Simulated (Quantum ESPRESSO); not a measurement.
# Match the bands to the compounds

GaS and InS in single layers of one structure, both from a PBE calculation by Quantum ESPRESSO. They differ in one element alone, Ga and In, which stand in one column of the periodic table. Each panel has its zero at its own valence-band top.

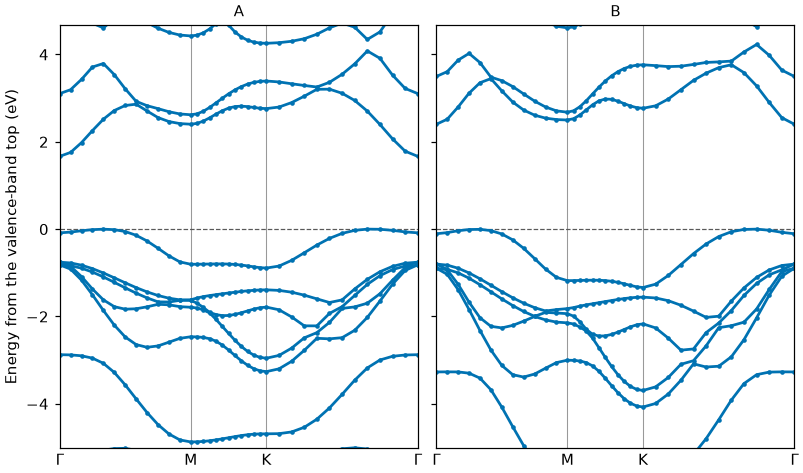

**Which panel shows which compound? The gap falls down the column in these runs.**

A is InS and B is GaS.

| compound | a (Å) | gap on the path (eV) | kind | valence top | conduction bottom |
| --- | --- | --- | --- | --- | --- |
| GaS | 3.62 | 2.40 | indirect | between Γ and K (about 25 % of the way from Γ) | Γ |
| InS | 3.92 | 1.67 | indirect | between Γ and K (about 33 % of the way from Γ) | Γ |

Both gaps are indirect on this path. Spin–orbit coupling is left out, which matters most for the heaviest of them.

Wall times in the study that this comes from, which may hold more runs than are used here (Quantum ESPRESSO's pw.x, PBE, 4 atoms, cutoff 40 Ry), on shared hosts:

| run | formula | k-mesh | hardware | wall time |
| --- | --- | --- | --- | --- |
| SCF | GaS | 12×12×1 | 4 MPI ranks of Arm Neoverse V1 | 36 s |
| bands at fixed density | GaS | – | 4 MPI ranks of Arm Neoverse V1 | 40 s |
| SCF | InS | 12×12×1 | 4 MPI ranks of Intel Xeon Platinum 8259CL at 2.50GHz (Skylake/Cascade Lake) | 34 s |
| bands at fixed density | InS | – | 4 MPI ranks of Intel Xeon Platinum 8259CL at 2.50GHz (Skylake/Cascade Lake) | 30 s |

Each time is that of one step. Some steps read the files of earlier runs, which need not all be listed here.

[This study's Quantum ESPRESSO runs used version 7.5.]
